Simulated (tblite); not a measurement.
**Geometry relaxation of C₇H₁₀B₂ (part 1 of 2)**

The run: geometry relaxation of C₇H₁₀B₂. Method and program: GFN2-xTB geometry optimisation, gas phase (tblite 0.8.0).

It belongs to a series of runs on one base structure; here: H on B replaced by Ph.

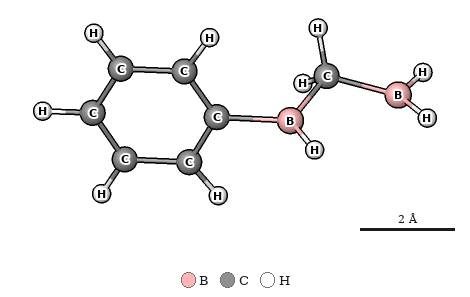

Figure 1. The structure as given in the input (ball-and-stick view, seen at a tilt).

**Summary**

| quantity | value |
| --- | --- |
| outcome | converged |
| total energy | −612.5310 eV |
| hardware | 1 CPU thread, shared host |
| wall time | 1.2 s |
| peak memory | 0.18 GiB |

**Input file**
```
{"job": {"kind": "relax", "xc": "GFN2-xTB", "basis": "xTB"}, "charge": 0, "multiplicity": 1}
B      3.549500    -0.667500    -0.354500
C      2.117600     0.020200    -0.487300
B      1.191700    -0.273100     0.788900
C     -0.349400    -0.014000     0.483600
C     -1.115600    -1.106500     0.118700
C     -2.464400    -0.886300    -0.148800
C     -2.951700     0.393100    -0.012600
C     -2.176800     1.472500     0.376000
C     -0.844000     1.251700     0.629200
H      4.082300    -0.849600     0.688200
H      4.150000    -0.725500    -1.388000
H      1.579800    -0.447700    -1.353800
H      2.130400     1.093800    -0.653600
H      1.594700    -0.575500     1.839300
H     -0.638300    -2.046400     0.036000
H     -3.093300    -1.714300    -0.435600
H     -3.999200     0.558700    -0.207200
H     -2.598700     2.454900     0.471800
H     -0.174400     2.070500     0.942100
```

The first line tells a small driver script what to run in tblite; the rest is the geometry in Å.

Run as:
```bash
OMP_NUM_THREADS=1 python <driver script> task.json out
```

**Output**
```
step      E/eV     max force
  0    -611.87606    2.626
  1    -612.03190    0.962
  2    -612.09790    0.723
  3    -612.15068    0.426
  4    -612.16896    0.288
  5    -612.17882    0.282
  6    -612.18991    0.296
  7    -612.19882    0.248
  8    -612.20635    0.215
  9    -612.21314    0.235
 10    -612.21923    0.229
 11    -612.22414    0.200
 12    -612.22818    0.161
 13    -612.23206    0.180
 14    -612.23642    0.162
 15    -612.24056    0.142
 16    -612.24367    0.111
 17    -612.24606    0.109
 18    -612.24823    0.130
 19    -612.25032    0.133
 20    -612.25241    0.138
 21    -612.25437    0.111
 22    -612.25620    0.103
 23    -612.25815    0.123
 24    -612.26039    0.142
 25    -612.26265    0.130
 26    -612.26459    0.115
 27    -612.26658    0.134
 28    -612.26937    0.188
 29    -612.27331    0.245
 30    -612.27800    0.258
 31    -612.28272    0.192
 32    -612.28698    0.151
 33    -612.29171    0.183
 34    -612.29892    0.228
 35    -612.30655    0.267
 36    -612.29693    0.484
 37    -612.31446    0.268
 38    -612.31799    0.183
 39    -612.32270    0.142
 40    -612.33027    0.207
 41    -612.33324    0.179
 42    -612.33849    0.120
 43    -612.34076    0.098
 44    -612.34309    0.095
 45    -612.34477    0.079
 46    -612.34677    0.098
 47    -612.34854    0.089
 48    -612.34991    0.158
 49    -612.35148    0.097
 50    -612.35319    0.077
 51    -612.35514    0.116
 52    -612.35772    0.140
 53    -612.36097    0.174
 54    -612.36362    0.149
 55    -612.36544    0.105
 56    -612.36682    0.077
 57    -612.36821    0.111
 58    -612.36916    0.091
 59    -612.37024    0.089
 60    -612.37082    0.065
 61    -612.37131    0.050
 62    -612.37172    0.041
 63    -612.37224    0.048
 64    -612.37270    0.053
 65    -612.37324    0.055
 66    -612.37382    0.050
 67    -612.37436    0.048
 68    -612.37476    0.035
 69    -612.37512    0.037
 70    -612.37547    0.041
 71    -612.37576    0.037
 72    -612.37596    0.032
 73    -612.37612    0.033
 74    -612.37629    0.031
 75    -612.37650    0.028
 76    -612.37669    0.028
 77    -612.37686    0.032
 78    -612.37706    0.041
 79    -612.37737    0.045
 80    -612.37782    0.049
 81    -612.37834    0.065
 82    -612.37889    0.064
 83    -612.37949    0.067
 84    -612.38034    0.077
 85    -612.38160    0.072
 86    -612.38315    0.085
 87    -612.38465    0.084
 88    -612.38629    0.099
 89    -612.38789    0.153
 90    -612.38966    0.128
 91    -612.39177    0.147
 92    -612.39522    0.149
 93    -612.39759    0.133
 94    -612.40047    0.191
 95    -612.40423    0.121
 96    -612.40677    0.139
 97    -612.40941    0.134
 98    -612.41112    0.238
 99    -612.41435    0.146
100    -612.41654    0.109
101    -612.41771    0.081
102    -612.41877    0.102
103    -612.42021    0.129
104    -612.42167    0.111
105    -612.42398    0.094
106    -612.42680    0.129
107    -612.42879    0.138
108    -612.43101    0.087
109    -612.43181    0.096
110    -612.43254    0.065
111    -612.43299    0.045
112    -612.43344    0.042
113    -612.43372    0.040
114    -612.43395    0.034
115    -612.43421    0.028
116    -612.43434    0.027
117    -612.43444    0.022
118    -612.43452    0.020
119    -612.43465    0.025
120    -612.43485    0.033
121    -612.43510    0.043
122    -612.43534    0.040
123    -612.43561    0.047
124    -612.43595    0.051
125    -612.43642    0.054
126    -612.43708    0.047
127    -612.43782    0.059
128    -612.43864    0.081
129    -612.43926    0.051
130    -612.43991    0.068
131    -612.44030    0.059
132    -612.44085    0.047
133    -612.44124    0.037
134    -612.44147    0.051
135    -612.44164    0.028
136    -612.44178    0.025
137    -612.44191    0.027
138    -612.44204    0.023
139    -612.44215    0.020
140    -612.44225    0.019
141    -612.44239    0.023
142    -612.44255    0.021
143    -612.44270    0.022
144    -612.44284    0.023
145    -612.44297    0.020
146    -612.44311    0.024
147    -612.44326    0.031
148    -612.44347    0.032
149    -612.44377    0.036
150    -612.44423    0.051
151    -612.44497    0.067
152    -612.44613    0.104
153    -612.44772    0.126
154    -612.44961    0.115
155    -612.45176    0.121
156    -612.45383    0.134
157    -612.45492    0.180
158    -612.45879    0.162
159    -612.46227    0.244
160    -612.46930    0.215
161    -612.47253    0.318
162    -612.47547    0.235
163    -612.47920    0.258
164    -612.48210    0.128
165    -612.48240    0.277
166    -612.48928    0.168
167    -612.49237    0.145
168    -612.49928    0.194
169    -612.50574    0.229
170    -612.51146    0.156
171    -612.51510    0.189
172    -612.51492    0.197
173    -612.51934    0.129
174    -612.52046    0.125
175    -612.52189    0.077
176    -612.52351    0.095
177    -612.52420    0.081
178    -612.52523    0.095
179    -612.52651    0.095
180    -612.52696    0.077
181    -612.52733    0.051
182    -612.52760    0.046
183    -612.52785    0.037
184    -612.52807    0.032
185    -612.52821    0.027
186    -612.52833    0.033
187    -612.52846    0.034
188    -612.52863    0.032
189    -612.52879    0.028
190    -612.52893    0.027
191    -612.52908    0.024
192    -612.52920    0.024
193    -612.52930    0.025
194    -612.52939    0.021
195    -612.52949    0.025
196    -612.52961    0.028
197    -612.52976    0.027
198    -612.52992    0.028
199    -612.53004    0.024
200    -612.53012    0.020
201    -612.53018    0.018
202    -612.53025    0.017
203    -612.53034    0.017
204    -612.53044    0.018
205    -612.53052    0.019
206    -612.53058    0.021
207    -612.53064    0.021
208    -612.53070    0.020
209    -612.53077    0.020
210    -612.53085    0.019
211    -612.53093    0.017
212    -612.53099    0.012
213    -612.53102    0.010
214    -612.53104    0.007
```

**Trajectory as extended XYZ (Å, eV, eV/Å), 11 of the 215 frames kept, from step=0 to step=214**
```
19
Properties=species:S:1:pos:R:3:forces:R:3 step=0 energy=-611.87606
B     3.5495   -0.6675   -0.3545    0.2930   1.1220  -0.7390
C     2.1176    0.0202   -0.4873   -0.2600  -1.6190   0.7610
B     1.1917   -0.2731    0.7889   -0.4390   0.6840  -0.7810
C    -0.3494   -0.0140    0.4836    2.1930  -1.1620   0.8580
C    -1.1156   -1.1065    0.1187   -1.0640   1.0380  -0.1740
C    -2.4644   -0.8863   -0.1488    0.7800  -0.3840   0.1390
C    -2.9517    0.3931   -0.0126   -0.8320   0.2820  -0.0830
C    -2.1768    1.4725    0.3760   -0.0780  -0.2070  -0.1180
C    -0.8440    1.2517    0.6292   -0.0230   1.1580   0.1770
H     4.0823   -0.8496    0.6882   -0.2630  -0.1030  -0.4230
H     4.1500   -0.7255   -1.3880   -0.0620  -0.3880   0.5610
H     1.5798   -0.4477   -1.3538    0.4770   0.6870   0.3340
H     2.1304    1.0938   -0.6536    0.1580  -0.0790  -0.1790
H     1.5947   -0.5755    1.8393   -0.0210  -0.0550   0.0360
H    -0.6383   -2.0464    0.0360    0.1040  -0.7860  -0.0900
H    -3.0933   -1.7143   -0.4356   -0.1500   0.0720  -0.0460
H    -3.9992    0.5587   -0.2072   -0.1900   0.0600  -0.0480
H    -2.5987    2.4549    0.4718   -0.1840   0.1540   0.0030
H    -0.1744    2.0705    0.9421   -0.4370  -0.4720  -0.1870
19
Properties=species:S:1:pos:R:3:forces:R:3 step=21 energy=-612.25437
B     3.6491   -0.6225   -0.4130   -0.0090  -0.0780  -0.0450
C     2.1705   -0.0994   -0.4735    0.0360   0.0130   0.0330
B     1.2067   -0.2624    0.7640   -0.0500   0.0180  -0.0160
C    -0.3268   -0.0376    0.5393   -0.0360   0.0100  -0.0370
C    -1.1673   -1.0799    0.1466   -0.0270  -0.0110  -0.0100
C    -2.5070   -0.8675   -0.1304   -0.0050   0.0280  -0.0120
C    -3.0448    0.4047   -0.0215   -0.0070  -0.0120   0.0110
C    -2.2361    1.4553    0.3797    0.0070  -0.0430  -0.0300
C    -0.8978    1.2322    0.6548   -0.0090   0.0110   0.0100
H     4.2095   -0.7706    0.6065   -0.0720   0.0670  -0.0520
H     4.2246   -0.8328   -1.4122    0.0030  -0.0600   0.0210
H     1.6694   -0.3354   -1.4187    0.0510   0.0550   0.0630
H     2.3134    0.9900   -0.5194   -0.0060   0.0410   0.0120
H     1.6294   -0.4904    1.8327   -0.0150   0.0250   0.0190
H    -0.7525   -2.0747    0.0599   -0.0260  -0.0280  -0.0360
H    -3.1334   -1.6925   -0.4469    0.0550   0.0390   0.0480
H    -4.0888    0.5776   -0.2455    0.0390  -0.0170   0.0060
H    -2.6496    2.4529    0.4631    0.0500  -0.0680   0.0270
H    -0.2783    2.0622    0.9670    0.0200   0.0090  -0.0120
19
Properties=species:S:1:pos:R:3:forces:R:3 step=43 energy=-612.34076
B     3.5647   -0.7029   -0.3868    0.0400   0.0290  -0.0600
C     2.2284    0.0980   -0.4819    0.0050   0.0150   0.0280
B     1.2220   -0.1900    0.7020    0.0100  -0.0670  -0.0240
C    -0.3191   -0.1037    0.4497    0.0620   0.0300  -0.0700
C    -1.1725   -1.1337    0.0567    0.0490   0.0200   0.0320
C    -2.5253   -0.9074   -0.1421    0.0460   0.0150  -0.0050
C    -3.0502    0.3620    0.0251    0.0080  -0.0160   0.0360
C    -2.2160    1.4046    0.3899    0.0010   0.0100  -0.0120
C    -0.8713    1.1721    0.6001    0.0030  -0.0180   0.0170
H     4.2672   -0.5428    0.5359    0.0000  -0.0120  -0.0020
H     3.8924   -1.4484   -1.2306   -0.0770  -0.0090   0.0580
H     1.7546    0.0712   -1.4625   -0.0340  -0.0220   0.0220
H     2.4574    1.1479   -0.2617    0.0560   0.0000  -0.0030
H     1.6394   -0.3010    1.7951   -0.0600  -0.0360  -0.0480
H    -0.7672   -2.1265   -0.0917   -0.0270   0.0260   0.0280
H    -3.1770   -1.7186   -0.4351    0.0490  -0.0270   0.0040
H    -4.1044    0.5405   -0.1206   -0.0400  -0.0070  -0.0380
H    -2.6143    2.4014    0.5055   -0.0210   0.0360   0.0240
H    -0.2187    1.9867    0.8856   -0.0680   0.0330   0.0150
19
Properties=species:S:1:pos:R:3:forces:R:3 step=64 energy=-612.37270
B     3.5221   -0.7548   -0.3771   -0.0180  -0.0160  -0.0380
C     2.2809    0.1847   -0.4725   -0.0180  -0.0500   0.0040
B     1.2399   -0.1636    0.6670   -0.0060   0.0100   0.0150
C    -0.2976   -0.0226    0.4180   -0.0010   0.0210   0.0000
C    -1.1206   -1.0879    0.0511    0.0010   0.0100   0.0060
C    -2.4798   -0.9142   -0.1460   -0.0060   0.0060  -0.0110
C    -3.0570    0.3323    0.0246    0.0130  -0.0050  -0.0020
C    -2.2616    1.4016    0.3998   -0.0140   0.0040  -0.0180
C    -0.9025    1.2258    0.5869   -0.0200  -0.0010   0.0030
H     4.3674   -0.5324    0.3993    0.0200  -0.0060   0.0220
H     3.5997   -1.7074   -1.0525   -0.0080   0.0000  -0.0160
H     1.8024    0.2031   -1.4504   -0.0120   0.0230  -0.0150
H     2.5724    1.2094   -0.2243   -0.0170   0.0110   0.0170
H     1.6241   -0.4577    1.7353   -0.0040   0.0060   0.0340
H    -0.6873   -2.0701   -0.0807    0.0160   0.0120  -0.0070
H    -3.0961   -1.7545   -0.4336    0.0290  -0.0170  -0.0020
H    -4.1176    0.4697   -0.1352    0.0350  -0.0080   0.0250
H    -2.7055    2.3763    0.5451    0.0240   0.0130  -0.0080
H    -0.2930    2.0715    0.8777   -0.0150  -0.0130  -0.0080
19
Properties=species:S:1:pos:R:3:forces:R:3 step=86 energy=-612.38315
B     3.4430   -0.8340   -0.4351   -0.0250   0.0140  -0.0070
C     2.2742    0.2018   -0.4192    0.0300   0.0300  -0.0320
B     1.2503   -0.0940    0.7470   -0.0210   0.0090  -0.0320
C    -0.2828    0.0288    0.4612   -0.0060  -0.0120   0.0680
C    -1.0602   -1.0623    0.0668    0.0300   0.0410  -0.0510
C    -2.4178   -0.9284   -0.1662    0.0340  -0.0410   0.0660
C    -3.0352    0.2989   -0.0013   -0.0060  -0.0320  -0.0120
C    -2.2804    1.4001    0.3650   -0.0200  -0.0320   0.0290
C    -0.9234    1.2637    0.6000   -0.0270  -0.0180  -0.0450
H     4.3406   -0.7119    0.3069   -0.0200  -0.0360  -0.0050
H     3.4203   -1.7427   -1.1725   -0.0040  -0.0020   0.0070
H     1.7496    0.2994   -1.3686    0.0240  -0.0210  -0.0400
H     2.6814    1.1848   -0.1645   -0.0280  -0.0040   0.0600
H     1.6281   -0.3560    1.8258    0.0150   0.0240   0.0030
H    -0.5929   -2.0306   -0.0655    0.0060   0.0730   0.0290
H    -2.9983   -1.7896   -0.4664    0.0030   0.0030   0.0090
H    -4.1010    0.3881   -0.1492   -0.0080   0.0540  -0.0620
H    -2.7600    2.3635    0.4695    0.0500   0.0040   0.0430
H    -0.3454    2.1298    0.8990   -0.0270  -0.0540  -0.0260
```

Hardware: one thread of Arm Neoverse V2. The machine was shared with other jobs.
